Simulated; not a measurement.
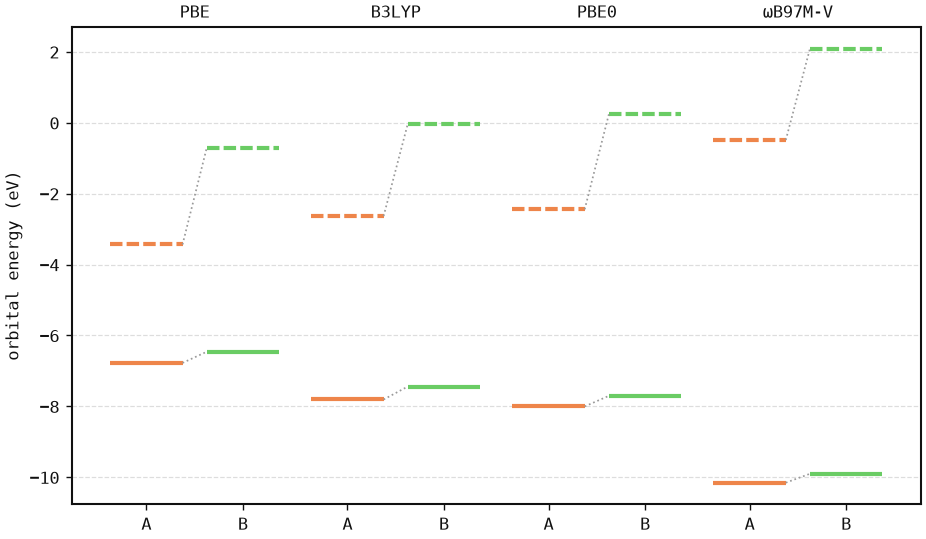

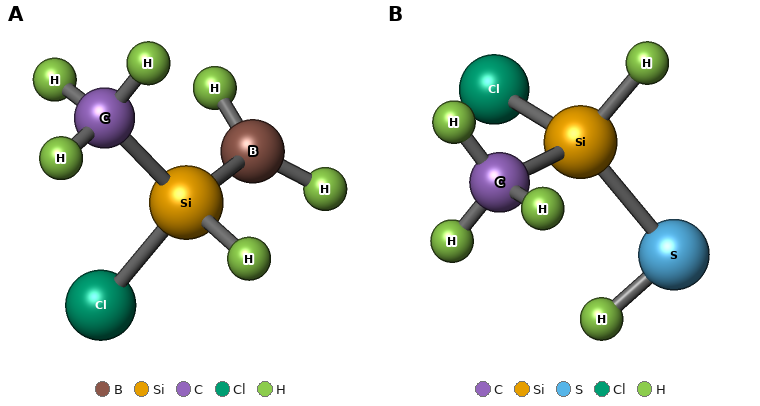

One change: A, CH₆BClSi (SMILES B[Si@@H](C)Cl), becomes B, CH₅ClSSi (SMILES C[Si@@H](S)Cl). BH₂ on Si is replaced by SH. HOMO (solid) and LUMO (dashed) computed in def2-TZVPP at PBE0-D4/def2-TZVP geometries, both minima by their frequencies, gas phase. Empty levels above zero depend strongly on the basis.

What does the change do to HOMO and LUMO?

PBE: the HOMO rises by 0.31 eV, the LUMO rises by 2.72 eV, and the separation goes from 3.34 to 5.75 eV. B3LYP: the HOMO rises by 0.37 eV, the LUMO rises by 2.60 eV, and the separation goes from 5.17 to 7.41 eV. PBE0: the HOMO rises by 0.30 eV, the LUMO rises by 2.68 eV, and the separation goes from 5.56 to 7.94 eV. ωB97M-V: the HOMO rises by 0.25 eV, the LUMO rises by 2.58 eV, and the separation goes from 9.67 to 11.99 eV.

Do the functionals agree on the effect?

They agree on the direction for both levels; the HOMO shift lies between 0.25 and 0.37 eV and the LUMO shift between 2.58 and 2.72 eV, while the separations themselves differ by up to 6.3 eV between functionals.
